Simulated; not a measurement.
# C5H11Cl (SMILES CC(C)C(C)Cl): revPBE/6-31G(d) (spherical functions)

What is the electronic atomisation energy of C5H11Cl at revPBE/6-31G* (spherical functions)? 

The calculation is run with an electronic-structure code.

23 further runs of the same task are left out: 1 that didn't finish, 22 set aside as unsound or not needed. Runs told in other sessions of the task aren't counted.

### Step 1. The molecule

C5H11Cl has 17 atoms, charge 0, and is taken as a singlet. SMILES: `CC(C)C(C)Cl`. Geometry: relaxed at PBE0-D4/def2-TZVP. This is one conformer, not always the lowest.

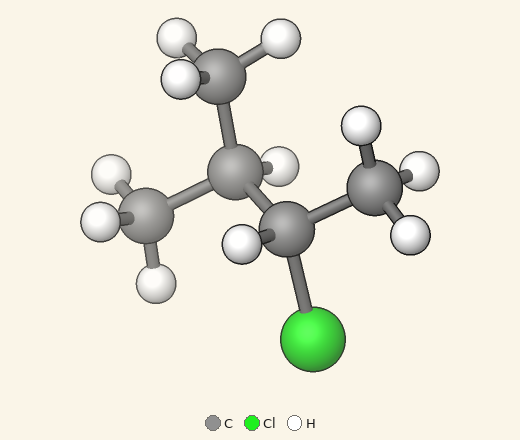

Viewed from a chosen angle; carbon grey, chlorine green, hydrogen white.

### Step 2. A single-point energy at revPBE/6-31G(d) (spherical functions)

File in.yaml:

```yaml
basis:
  gaussian:
    orbitals: 6-31G_st_-spherical.json
crystal:
  periodic: [false, false, false]
  atoms:
    - {symbol: C, position_ang: [0.462380, 1.729000, -0.715860]}
    - {symbol: C, position_ang: [-0.118150, 0.340340, -0.495540]}
    - {symbol: C, position_ang: [0.783310, -0.709390, -1.138430]}
    - {symbol: C, position_ang: [-0.322210, 0.036850, 0.986050]}
    - {symbol: C, position_ang: [-0.842630, -1.350590, 1.285390]}
    - {symbol: Cl, position_ang: [-1.476870, 1.227720, 1.701880]}
    - {symbol: H, position_ang: [-0.172600, 2.504700, -0.288090]}
    - {symbol: H, position_ang: [1.452720, 1.809390, -0.255920]}
    - {symbol: H, position_ang: [0.576150, 1.929950, -1.783400]}
    - {symbol: H, position_ang: [-1.105110, 0.291000, -0.971890]}
    - {symbol: H, position_ang: [0.335280, -1.703760, -1.136990]}
    - {symbol: H, position_ang: [0.986550, -0.439870, -2.177030]}
    - {symbol: H, position_ang: [1.746400, -0.768940, -0.621020]}
    - {symbol: H, position_ang: [0.614680, 0.212030, 1.522200]}
    - {symbol: H, position_ang: [-0.104800, -2.104260, 1.002840]}
    - {symbol: H, position_ang: [-1.766740, -1.543760, 0.735640]}
    - {symbol: H, position_ang: [-1.048380, -1.460420, 2.350160]}
accuracy: high
hamiltonian:
  xc: {name: revPBE}
output:
  orbitals: {seedname: orbitals}
```

The basis set 6-31G* is read from a file made from the Basis Set Exchange's data (not shown).

Command:

```
$ dft run in.yaml --threads 1 --pin off --max-ram 3480MiB --events-out events.jsonl --progress --plain --runs-dir runs
```

Output:

```text
Warning: RAYON_NUM_THREADS=1 ignored (pool sized by the plan → 1); use --threads N
Functional definition: revPBE
  name "revPBE"
  parameter kappa = 1.245
  parameter beta = 0.06672455060314922
  exchange = pbe_x(kappa = kappa, mu = beta*pi^2/3)
  correlation = pbe_c(beta = beta)
2836 factors; integrals over basis functions are off by at most 4.4e-9 eV
mean field evaluation 1: about -17871.1648 eV, gradient 6.9e1 eV
mean field evaluation 2: about -17855.9584 eV, gradient 1.0e2 eV
mean field evaluation 4: about -17882.9342 eV, gradient 5.6e0 eV
mean field evaluation 8: about -17882.9869 eV, gradient 7.9e-2 eV
mean field evaluation 16: about -17882.9869 eV, gradient 7.5e-6 eV
mean field -17882.98687088 eV, -657.1876459810 hartree, gradient 1.4e-8 eV, S^2 0.000000; 0 other end points of the search recorded, 0 dependent functions left out
reference -17882.98687442 eV, -657.1876461110 hartree; 29, 29 occupied and 81, 81 virtual orbitals, 2836 factors
Total energy: -17882.98687442 eV, -657.1876461110 hartree
```

Run time: 13 s. Hardware: 1 thread of Arm Neoverse V2, shared host; peak memory 0.38 GiB.

### Step 3. The C atom, same level

File molecule.yaml:

```yaml
basis:
  gaussian: {orbitals: 6-31G_st_-spherical.json}
crystal:
  periodic: [false, false, false]
  atoms:
    - {symbol: C, position_ang: [0.000000, 0.000000, 0.000000]}
accuracy: high
hamiltonian: {xc: {name: revPBE}}
magnetization: {spin_polarized: true, initial_magnetization: 2}
```

The basis set 6-31G* is read from a file made from the Basis Set Exchange's data (not shown).

Run the same way, it converges to -37.83147 Eh (log not shown).

### Step 4. The Cl atom, same level

File input.yaml:

```yaml
crystal:
  periodic: [false, false, false]
  atoms:
    - {symbol: Cl, position_ang: [0.000000, 0.000000, 0.000000]}
basis:
  gaussian:
    orbitals: 6-31G_st_-spherical.json
magnetization:
  spin_polarized: true
  initial_magnetization: 1
hamiltonian:
  xc: {name: revPBE}
accuracy: high
```

The basis set 6-31G* is read from a file made from the Basis Set Exchange's data (not shown).

Run the same way, it converges to -460.03189 Eh (log not shown).

### Step 5. The H atom at the same level

File job.yaml:

```yaml
crystal:
  periodic: [false, false, false]
  atoms:
    - {symbol: H, position_ang: [0.000000, 0.000000, 0.000000]}
basis:
  gaussian: {orbitals: "6-31G*"}
total_charge: 0
magnetization: {spin_polarized: true, initial_magnetization: 1}
hamiltonian: {xc: {name: revPBE}}
accuracy: high
```

Run the same way, it converges to -0.50194 Eh (log not shown).

### Step 6. Summary of results

Level: revPBE/6-31G* (spherical functions).

| quantity | value |
| --- | --- |
| molecule: total energy | -657.18765 Eh |
| molecule: HOMO energy | -6.58 eV |
| molecule: LUMO energy | 0.19 eV |
| molecule: HOMO–LUMO gap | 6.77 eV |
| C atom: total energy | -37.83147 Eh |
| C atom: ⟨S²⟩ | 2.002 |
| Cl atom: total energy | -460.03189 Eh |
| Cl atom: ⟨S²⟩ | 0.752 |
| H atom: total energy | -0.50194 Eh |
| H atom: ⟨S²⟩ | 0.750 |
| electronic atomisation energy | 67.406 eV |

What this shows: Taking the molecule apart into free atoms costs 67.41 eV (1554 kcal/mol), before zero-point energy and without spin-orbit coupling.
